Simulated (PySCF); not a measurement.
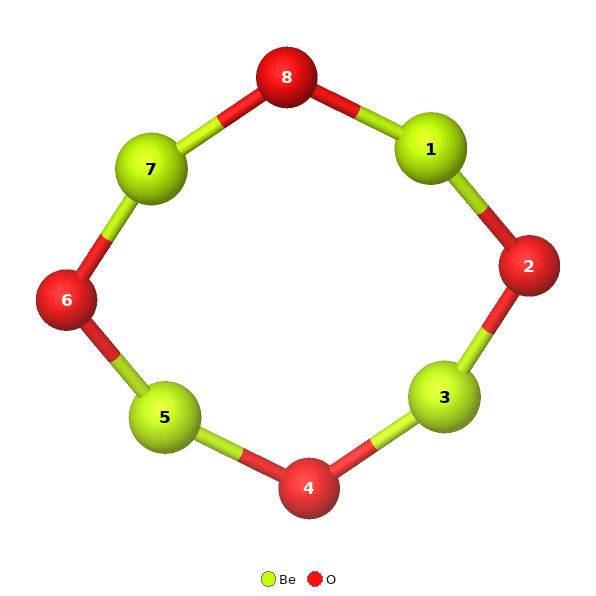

Numbered structure. The geometry was computed by an optimisation with PBE0-D3(BJ)/def2-SVP. No frequency run is at hand to confirm it as a minimum.

What are the angles O2–Be1–O8, Be1–O2–Be3?

```json
{"angle": "O2–Be1–O8", "degrees": "156.5"}
{"angle": "Be1–O2–Be3", "degrees": "113.3"}
```

Run time: the PBE0-D3(BJ)/def2-SVP geometry optimisation behind this (8 atoms in its input) took 18 s on one thread (processor not recorded).
